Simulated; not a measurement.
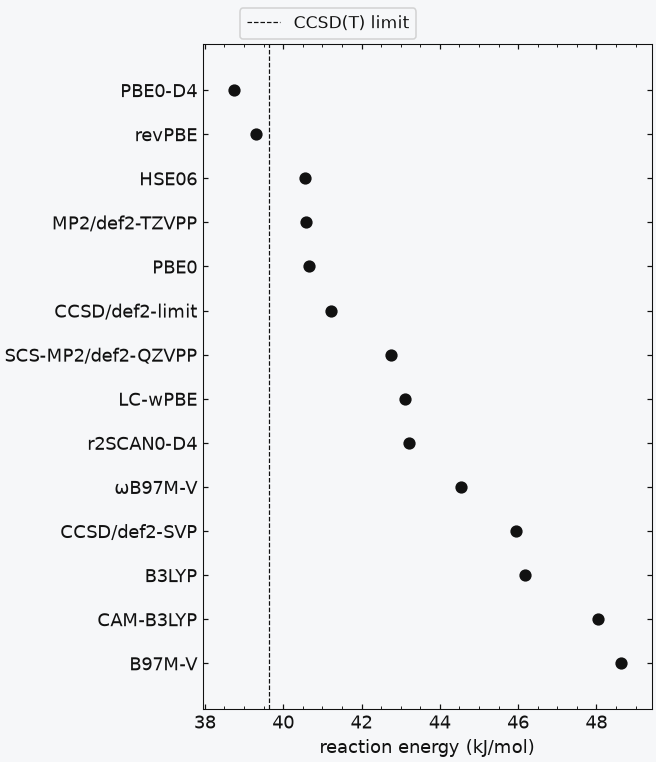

Electronic reaction energy of CH₄ClFSi (C[SiH](F)Cl) + H₂Se ([SeH2]) → CH₅FSeSi (C[SiH](F)[SeH]) + HCl (Cl) (SMILES in brackets) at several levels (functionals in def2-TZVPP unless a basis is named), isolated molecules at PBE0-D4 triple-zeta geometries, minima by their frequencies, no zero-point or thermal terms. The line is frozen-core CCSD(T) at the basis limit (MP2 extrapolated from triple and quadruple zeta, plus CCSD(T) less MP2 in a smaller set). No dispersion term is added to revPBE, HSE06, PBE0, LC-wPBE, B3LYP and CAM-B3LYP. The distance of MP2/def2-TZVPP, SCS-MP2/def2-QZVPP and CCSD/def2-SVP to the limit includes basis error.

What range do the values span, the line included?

From 38.7 kJ/mol (PBE0-D4) to 48.6 kJ/mol (B97M-V).

Give the values.

```csv
level,kJ/mol,less CCSD(T) limit
PBE0-D4,38.7,−0.9
revPBE,39.3,−0.3
HSE06,40.6,0.9
MP2/def2-TZVPP,40.6,0.9
PBE0,40.7,1.0
CCSD/def2-limit,41.2,1.6
SCS-MP2/def2-QZVPP,42.8,3.1
LC-wPBE,43.1,3.5
r2SCAN0-D4,43.2,3.6
ωB97M-V,44.5,4.9
CCSD/def2-SVP,46.0,6.3
B3LYP,46.2,6.5
CAM-B3LYP,48.0,8.4
B97M-V,48.6,9.0
CCSD(T) limit,39.6,0.0
```

Note: no scalar relativity up to krypton; outer-core shells are correlated without core-valence functions, which makes the correlated values less sure.
